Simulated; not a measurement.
# CH2 on Zr(0001), fcc start, 2x2 cell: work function, bands and core levels, part 2 of 5

Wanted: core-level shifts and unfolded surface bands for CH2 on Zr(0001), fcc start, 2x2 cell.

DFT, PBE, plane-wave PAW, default files, scalar-relativistic.

So far: The structure; The clean face.

### Step 2. The clean face (continued)

The planar mean, electrostatic potential oscillates, so the rows of the table below give means over windows of 2 Å about each position, cut where the curve ends. Its maxima inside the range that stand out by 2 % of the span (Å: eV): 8.8: -0.0689, 11.4: 0.223, 13.9: -1.02. Its minima: 7.5: -18.1, 10.1: -17.9, 12.8: -17.8, 15.2: -18.1.

From the Fermi level. Planar mean, electrostatic potential against z; means over each step:

| z (Å) | planar mean, electrostatic potential (eV) |
| --- | --- |
| 0 | 4.18 |
| 2 | 4.18 |
| 4 | 4.12 |
| 6 | 0.176 |
| 8 | -9.31 |
| 10 | -10.4 |
| 12 | -7.51 |
| 14 | -7.13 |
| 16 | -6.64 |
| 18 | 3.88 |
| 20 | 4.16 |
| 22 | 4.16 |

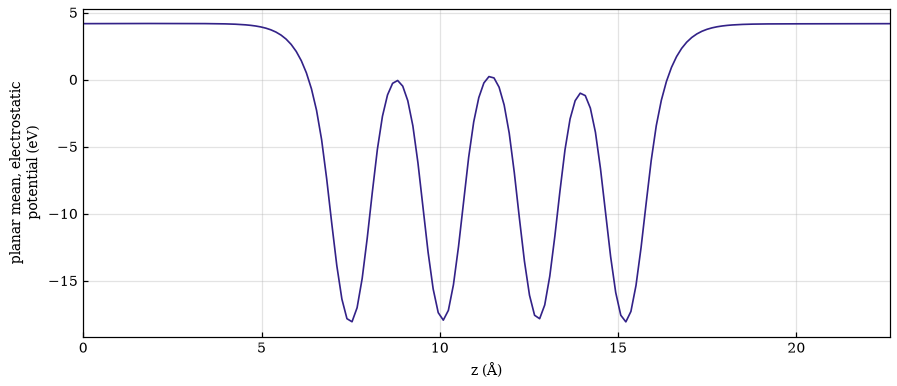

Planar mean, electrostatic potential against z.

The spectra weight each projected shell by its atomic cross section (Dirac–Hartree–Slater) and angular factor, for linear light with the analyser at 54.7° from the polarisation. Broadening, on top of any smearing of the DOS itself: a Gaussian of 0.3 eV and a Lorentzian of 0.1 eV plus 0.08 times the binding energy (full widths), Fermi edge at 77 K. Each atom is damped by exp[−depth/(λ cos θ)], θ = 30° from the normal, λ from the universal curve. Curves are cut 10 eV under the photon energy, above any shell that the free atom's threshold puts out of reach, or at the lower edge of the window: 11.2 eV at 21.2 eV, 29.1 eV at 150 eV, 29.1 eV at 1486.7 eV and 29.1 eV at 5414.7 eV. Dipole terms alone, which is rough above 3 keV; no background, satellites or final-state effects.

How the area divides among the shells (%):

| shell | 21.2 eV | 150 eV | 1486.7 eV | 5414.7 eV |
| --- | --- | --- | --- | --- |
| Zr 5s | 0.2 | 1.8 | 1.3 | 2.6 |
| Zr 4p | 0.0 | 65.5 | 86.5 | 93.7 |
| Zr 4d | 99.8 | 32.6 | 12.1 | 3.6 |

At the Fermi level the DOS is 7.38 states/eV a cell, and on the broadened curves Zr 4d holds 86 % of the total there.

### Step 3. Relaxation

System of this step: Zr16H2C. The cell holds 19 atoms: 2 H, 1 C and 16 Zr. Its edges and angles: a = 6.460 Å, b = 6.460 Å, c = 24.525 Å, α = 90.0°, β = 90.0°, γ = 60.0°. It derives from Zr. How the cell was made: adsorbate; added: CH2; site: fcc; coverage 0.25 monolayer; cell: 2x2; on one face. Regions: ad, 3 atoms (2 H and 1 C); L1, 4 atoms (4 Zr); L2, 4 atoms (4 Zr); L3, 4 atoms (4 Zr); rest, 4 atoms (4 Zr). Vacuum lies along c.

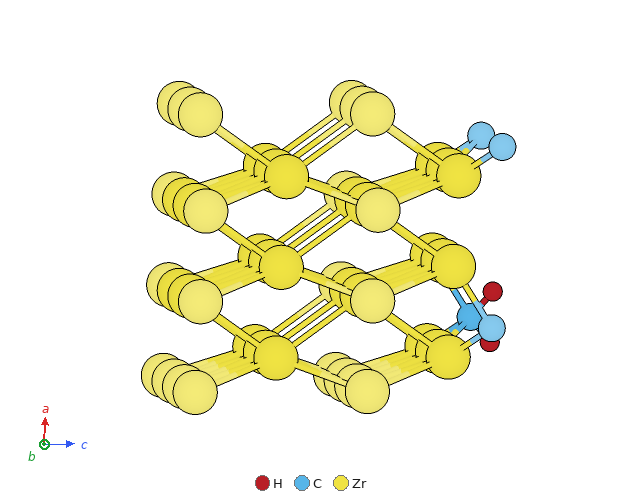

The cell of this step (hydrogen red, carbon blue, zirconium yellow). Some periodic images of atoms are drawn too.

Levels and vacuum steps follow bond lengths, so the atoms are relaxed first. 8 atoms are held to stand for the bulk. A dipole correction cancels the field between unlike faces.

File input.yaml:

```yaml
crystal:
  lattice:
    - [6.46, 0.0, 0.0]
    - [3.23, 5.5945241084, 0.0]
    - [0.0, 0.0, 24.525]
  atoms:
    - { symbol: H, position: [0.307555425, 0.166666667, 0.694189602] }
    - { symbol: H, position: [0.028968447, 0.166666667, 0.694189602] }
    - { symbol: C, position: [0.168361116, 0.166666667, 0.668909276] }
    - { symbol: Zr, position: [0.0, 0.0, 0.622018349] }
    - { symbol: Zr, position: [0.5, 0.0, 0.622018349] }
    - { symbol: Zr, position: [0.0, 0.5, 0.622018349] }
    - { symbol: Zr, position: [0.5, 0.5, 0.622018349] }
    - { symbol: Zr, position: [0.833333333, 0.333333333, 0.516615698] }
    - { symbol: Zr, position: [0.333333333, 0.333333333, 0.516615698] }
    - { symbol: Zr, position: [0.833333333, 0.833333333, 0.516615698] }
    - { symbol: Zr, position: [0.333333333, 0.833333333, 0.516615698] }
    - { symbol: Zr, position: [0.0, 0.0, 0.411213048] }
    - { symbol: Zr, position: [0.5, 0.0, 0.411213048] }
    - { symbol: Zr, position: [0.0, 0.5, 0.411213048] }
    - { symbol: Zr, position: [0.5, 0.5, 0.411213048] }
    - { symbol: Zr, position: [0.833333333, 0.333333333, 0.305810398] }
    - { symbol: Zr, position: [0.333333333, 0.333333333, 0.305810398] }
    - { symbol: Zr, position: [0.833333333, 0.833333333, 0.305810398] }
    - { symbol: Zr, position: [0.333333333, 0.833333333, 0.305810398] }
kpoints:
  mp_grid: { grid: [6, 6, 1] }
scf:
  occupations: { method: fermi_dirac, width: 0.05 }
  n_extra_bands: 15
hamiltonian:
  xc: pbe
  pseudopotentials: { kind: paw }
output:
  forces: true
  write_potential: true
  volumetric_format: []
efield:
  axis: 3
  dipole_correction: true
relax:
  f_tol: 0.03
  max_steps: 45
  constraints: [{ sites: [11, 12, 13, 14, 15, 16, 17, 18] }]
```

Started as:

```console
dft run input.yaml --threads 8 --pin off --max-ram 20480MiB --backend cpu --events-out ev --progress --plain --runs-dir out
```

Numbers of over 12 decimals in the logs are rounded to 6 here.

What it wrote:

```text
[...]
Crystal: 19 atoms, lattice volume = 886.349 Å³
Basis set: ecut = 420 eV, 17373 PW (Γ), exchange–correlation on 90×90×360 points (8 copies of the dense FFT grid, shifted against one another)
Bands: 114, of which v1, the nominal top of the filled ones, is band 99 counted from 1 (98 counted from 0)
Symmetry: 1 space group operations
[...]
k-points: 20 of 36 (time reversal used)
[...]
SCF iter   1: F=—  HF=-67217.435095 eV  |F-HF|=—  |Δ(HF+E_count)|=         —  Δρ=5.51e-3  dr2=2.52e0  ethr=1.77e-3  p=0.124 e·Å  D=2.52e-2 V/Å  ΔV_dip=-0.62 eV  dr2_dipole=5.24e-3  V_vac-E_F(+/−)=3.53/4.15 eV  ⟨swp⟩=8.4  Hψ=10736  notcnv=0
[...]
SCF iter   6: F=-67217.372768 eV  HF=-67217.372779 eV  |F-HF|=1.14e-5  |Δ(HF+E_count)|=   1.19e-5  Δρ=2.77e-5  dr2=2.12e-5  ethr=1.14e-8  p=0.097 e·Å  D=1.97e-2 V/Å  ΔV_dip=-0.48 eV  dr2_dipole=8.59e-9  V_vac-E_F(+/−)=3.72/4.20 eV  ⟨swp⟩=14.1  Hψ=24972  notcnv=0
[...]
SCF 1 converged in 6 iterations: F = -67217.372768 eV  dr2 = 2.12e-5
[...]
relax step   1: F+E_penalty+E_count = -67217.37276785 eV  Δ(F+E_penalty+E_count) = +0.000e0 eV  max|allowed force component| = 1.262e0 eV/Å  Δτ_max = 0.0000 Å  (6 SCF iters, dr2 threshold 2.25e-5 eV, accepted)
[...]
SCF iter   6: F=-67217.712304 eV  HF=-67217.712304 eV  |F-HF|=4.47e-7  |Δ(HF+E_count)|=   4.43e-5  Δρ=2.75e-5  dr2=1.56e-5  ethr=5.03e-8  p=0.092 e·Å  D=1.87e-2 V/Å  ΔV_dip=-0.46 eV  dr2_dipole=4.54e-7  V_vac-E_F(+/−)=3.72/4.18 eV  ⟨swp⟩=12.0  Hψ=23143  notcnv=0
[...]
SCF 2 converged in 6 iterations: F = -67217.712304 eV  dr2 = 1.56e-5
relax step   2: F+E_penalty+E_count = -67217.71230402 eV  Δ(F+E_penalty+E_count) = -3.395e-1 eV  max|allowed force component| = 4.290e-1 eV/Å  Δτ_max = 0.1950 Å  (6 SCF iters, dr2 threshold 9.96e-5 eV, accepted)
[...]
SCF iter   7: F=-67217.748811 eV  HF=-67217.748812 eV  |F-HF|=1.17e-6  |Δ(HF+E_count)|=   2.19e-6  Δρ=8.51e-6  dr2=2.24e-6  ethr=5.81e-9  p=0.101 e·Å  D=2.07e-2 V/Å  ΔV_dip=-0.51 eV  dr2_dipole=6.77e-8  V_vac-E_F(+/−)=3.67/4.17 eV  ⟨swp⟩=13.3  Hψ=22750  notcnv=0
[...]
SCF 3 converged in 7 iterations: F = -67217.748811 eV  dr2 = 2.24e-6
  Residual-converged pass: ⟨swp⟩=1.0  Hψ=2360  notcnv=0  max |occ|·‖R‖ = 7.0e-9 eV (tolerance 1.0e-8 eV)  dr2=2.24e-6  dr2_onsite=9.74e-9  max |Δocc| = 8.8e-11
relax step   3: F+E_penalty+E_count = -67217.74881065 eV  Δ(F+E_penalty+E_count) = -3.651e-2 eV  max|allowed force component| = 9.149e-1 eV/Å  Δτ_max = 0.1942 Å  (7 SCF iters, dr2 threshold 1.15e-5 eV, accepted)
[...]
relax step   4: F+E_penalty+E_count = -67217.81822455 eV  Δ(F+E_penalty+E_count) = -6.941e-2 eV  max|allowed force component| = 2.529e-1 eV/Å  Δτ_max = 0.0689 Å  (5 SCF iters, dr2 threshold 9.67e-5 eV, accepted)
[...]
relax step   5: F+E_penalty+E_count = -67217.82214793 eV  Δ(F+E_penalty+E_count) = -3.923e-3 eV  max|allowed force component| = 2.563e-1 eV/Å  Δτ_max = 0.1157 Å  (6 SCF iters, dr2 threshold 4.89e-6 eV, accepted)
[...]
relax step   6: F+E_penalty+E_count = -67217.83460053 eV  Δ(F+E_penalty+E_count) = -1.245e-2 eV  max|allowed force component| = 8.984e-2 eV/Å  Δτ_max = 0.0386 Å  (6 SCF iters, dr2 threshold 5.02e-6 eV, accepted)
[...]
relax step   7: F+E_penalty+E_count = -67217.83528577 eV  Δ(F+E_penalty+E_count) = -6.852e-4 eV  max|allowed force component| = 2.501e-2 eV/Å  Δτ_max = 0.0224 Å  (5 SCF iters, dr2 threshold 9.92e-7 eV, accepted)
[...]
SCF iter   2: F=-67217.835286 eV  HF=-67217.835286 eV  |F-HF|=3.65e-8  |Δ(HF+E_count)|=   5.08e-6  Δρ=1.87e-6  dr2=6.58e-8  ethr=5.05e-11  p=0.095 e·Å  D=1.94e-2 V/Å  ΔV_dip=-0.48 eV  dr2_dipole=4.56e-9  V_vac-E_F(+/−)=3.70/4.17 eV  ⟨swp⟩=8.4  Hψ=17781  notcnv=0
[...]
SCF 8 converged in 2 iterations: F = -67217.835286 eV  dr2 = 6.58e-8
relax step   8: F+E_penalty+E_count = -67217.83528593 eV  Δ(F+E_penalty+E_count) = -1.594e-7 eV  max|allowed force component| = 2.481e-2 eV/Å  Δτ_max = 0.0000 Å  (2 SCF iters, accepted)
NSCF: frozen V_eff on 20 k-points
[...]
SCF converged after 2 iterations
Free energy (F): -67217.835286 eV
[...]
Internal energy: -67217.618748 eV  (E = F + TS)
E sigma→0 (E₀):  -67217.727017 eV
Entropy (-TS):   -0.216538 eV (-11.397 meV/atom)
Fermi energy:    3.852630 eV
Dipole field:    D = 0.019328 V/Å  (p = 0.094676 e·Å, saw-weighted, corrected)
Work function:   Φ+ = 3.6974 eV   Φ− = 4.1712 eV
[...]
--- Forces (eV/Å), atoms counted from 1 ---
  atom   1  H     -0.00566445     0.00020936    -0.00858076
  atom   2  H      0.00584770    -0.00073948    -0.00871035
  atom   3  C     -0.00136477    -0.00879183     0.02480519
  atom   4  Zr    -0.00531214    -0.00417195    -0.01067281
  atom   5  Zr     0.00627908    -0.00486742    -0.01130716
  atom   6  Zr     0.00016508    -0.00235173     0.00896046
  atom   7  Zr    -0.00035536     0.01669406     0.00825087
  atom   8  Zr     0.00094297    -0.00080793     0.00332718
  atom   9  Zr    -0.00116419    -0.00075996     0.00386986
  atom  10  Zr    -0.00010199     0.00380482    -0.00616605
  atom  11  Zr     0.00053741    -0.00270717    -0.00492997
  atom  12  Zr     0.01277568     0.00566043    -0.50761052
  atom  13  Zr    -0.01326200     0.00481298    -0.50951002
  atom  14  Zr    -0.00002306    -0.02846574    -0.54819812
  atom  15  Zr     0.00077994    -0.03094733    -0.53820672
  atom  16  Zr     0.00550616     0.03274708     0.53998286
  atom  17  Zr    -0.00561020     0.03273967     0.53933550
  atom  18  Zr     0.00001036    -0.00687243     0.50979323
  atom  19  Zr    -0.00000274    -0.00528186     0.51561440
  max |Σ_I F_I| component: 9.64e-5 eV/Å
--- Band table (eV; the first three rows and the last of 20) ---
  k-point 0: bands = [... 95 lower, 4.0766, 4.1228, 4.1747, 4.3729, 4.5247, 4.5686, 4.6250, 4.6755, ... 11 higher]
  k-point 1: bands = [... 95 lower, 3.9747, 4.0517, 4.1111, 4.2104, 4.3108, 4.3571, 4.3899, 4.4887, ... 11 higher]
  k-point 2: bands = [... 95 lower, 3.7608, 3.7788, 3.8313, 3.8776, 3.9412, 3.9908, 4.0828, 4.1319, ... 11 higher]
  k-point 19: bands = [... 95 lower, 3.3914, 3.5267, 3.5520, 3.6673, 3.6904, 3.7677, 3.8411, 3.8631, ... 11 higher]
--- Relaxed structure (8 steps of the walk, 8 accepted, 0 SCFs on fresh bases) ---
  F+E_penalty+E_count = -67217.83528593 eV   max|allowed force component| = 2.481e-2 eV/Å
  atoms:
    - { symbol: H, position: [0.314494, 0.143142, 0.707042] }
    - { symbol: H, position: [0.041267, 0.145801, 0.706950] }
    - { symbol: C, position: [0.182356, 0.135657, 0.678739] }
    - { symbol: Zr, position: [0.000336944, 0.00191948, 0.622979] }
    - { symbol: Zr, position: [0.497476, 0.00206827, 0.622958] }
    - { symbol: Zr, position: [-0.00372595, 0.507667, 0.620394] }
    - { symbol: Zr, position: [0.498610, 0.502739, 0.617482] }
    - { symbol: Zr, position: [0.831709, 0.341107, 0.519919] }
    - { symbol: Zr, position: [0.327209, 0.341115, 0.519874] }
    - { symbol: Zr, position: [0.826051, 0.847778, 0.519340] }
    - { symbol: Zr, position: [0.327215, 0.845438, 0.519724] }
    - { symbol: Zr, position: [0.0, 0.0, 0.411213] }
    - { symbol: Zr, position: [0.500000, 0.0, 0.411213] }
    - { symbol: Zr, position: [-2.7755575615628914e-17, 0.5, 0.411213] }
    - { symbol: Zr, position: [0.500000, 0.5, 0.411213] }
    - { symbol: Zr, position: [0.833333, 0.333333333, 0.305810398] }
    - { symbol: Zr, position: [0.333333, 0.333333333, 0.305810398] }
    - { symbol: Zr, position: [0.833333, 0.833333333, 0.305810398] }
    - { symbol: Zr, position: [0.333333, 0.833333333, 0.305810398] }
```

Elapsed: 57 s, on 8 threads of AMD EPYC 9R45, shared host; peak memory 4.3 GiB; 7.5 min of CPU time.

Step by step:

| step | energy less that of the first step (eV) | largest force component (eV/Å) |
| --- | --- | --- |
| 1 | 0.0000 | 1.2623 |
| 2 | -0.3395 | 0.4290 |
| 3 | -0.3760 | 0.9149 |
| 4 | -0.4455 | 0.2529 |
| 5 | -0.4494 | 0.2563 |
| 6 | -0.4618 | 0.0898 |
| 7 | -0.4625 | 0.0250 |
| 8 | -0.4625 | 0.0248 |

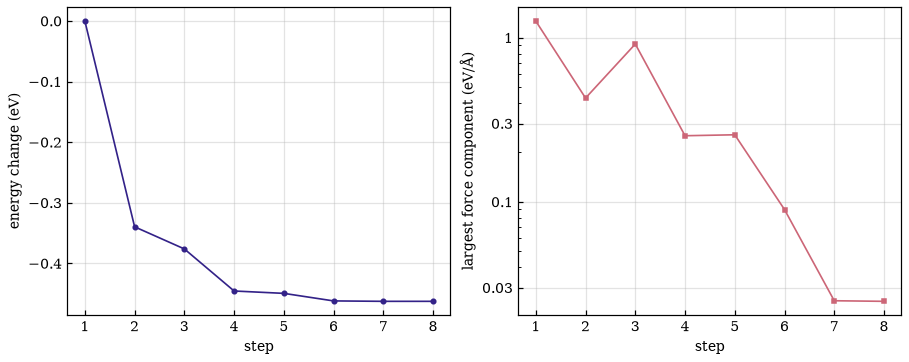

Energy and largest force along the relaxation.

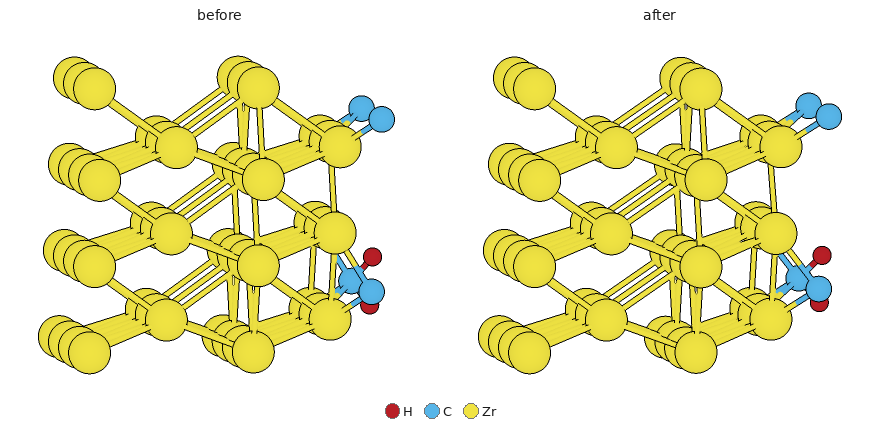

Before and after, at one scale.

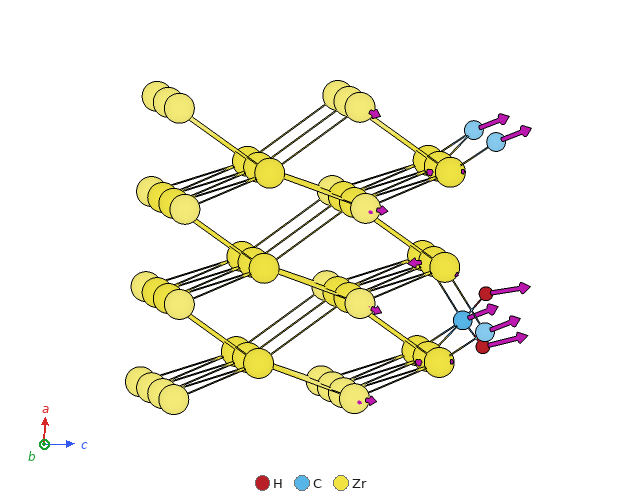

Displacements in the relaxation, exaggerated; the longest in the cell stands for 0.34 Å. Some periodic images of atoms are drawn too.

The atoms that moved most (Å):

| atom | dx | dy | dz | length |
| --- | --- | --- | --- | --- |
| H1 | -0.031 | -0.132 | 0.315 | 0.343 |
| H2 | 0.012 | -0.117 | 0.313 | 0.334 |
| C3 | -0.010 | -0.173 | 0.241 | 0.297 |
| Zr7 | 0.000 | 0.015 | -0.111 | 0.112 |
| Zr10 | 0.000 | 0.081 | 0.067 | 0.105 |
| Zr11 | 0.000 | 0.068 | 0.076 | 0.102 |
| Zr8 | 0.015 | 0.043 | 0.081 | 0.093 |
| Zr9 | -0.014 | 0.044 | 0.080 | 0.092 |

Final coordinates:

```cif
data_structure
_symmetry_space_group_name_H-M 'P 1'
_symmetry_Int_Tables_number 1
_cell_length_a 6.4600
_cell_length_b 6.4600
_cell_length_c 24.5250
_cell_angle_alpha 90.000
_cell_angle_beta 90.000
_cell_angle_gamma 60.000
_cell_volume 886.35
loop_
_atom_site_label
_atom_site_type_symbol
_atom_site_fract_x
_atom_site_fract_y
_atom_site_fract_z
_atom_site_occupancy
H1 H 0.31449 0.14314 0.70704 1
H2 H 0.04127 0.14580 0.70695 1
C3 C 0.18236 0.13566 0.67874 1
Zr4 Zr 0.00034 0.00192 0.62298 1
Zr5 Zr 0.49748 0.00207 0.62296 1
Zr6 Zr 0.99627 0.50767 0.62039 1
Zr7 Zr 0.49861 0.50274 0.61748 1
Zr8 Zr 0.83171 0.34111 0.51992 1
Zr9 Zr 0.32721 0.34111 0.51987 1
Zr10 Zr 0.82605 0.84778 0.51934 1
Zr11 Zr 0.32721 0.84544 0.51972 1
Zr12 Zr 0.00000 0.00000 0.41121 1
Zr13 Zr 0.50000 0.00000 0.41121 1
Zr14 Zr 0.00000 0.50000 0.41121 1
Zr15 Zr 0.50000 0.50000 0.41121 1
Zr16 Zr 0.83333 0.33333 0.30581 1
Zr17 Zr 0.33333 0.33333 0.30581 1
Zr18 Zr 0.83333 0.83333 0.30581 1
Zr19 Zr 0.33333 0.83333 0.30581 1
```

This step gave:

```
free energy               : -67217.8353 eV
energy at zero smearing   : -67217.7270 eV
smearing term TS          : 0.2165 eV
Fermi energy              : 3.853 eV
symmetry operations       : 1
work function, upper face : 3.697 eV
work function, lower face : 4.171 eV
```

The relaxation ends 24 meV an atom lower, with a largest force component of 0.025 eV/Å on the free atoms. Between step 2 and this run (19 atoms) the value for the work function, upper face moves from 4.16 eV to 3.70 eV (-11 %).

[end of part 2 of 5]

[Logs are printed without paths, hosts, clocks, repeated set-up lines and the standing remarks that a program may print on its own settings, such as how far it seeks lower states.]

[Hosts, paths, dates, database ids (printed as entryN), source tags and the programs' standing remarks are cut or masked in the printed files.]

[Maps of the electrostatic potential energy from the program leave out the sawtooth potential of an applied field or a dipole correction, so their vacuum need not be flat; work functions include it.]
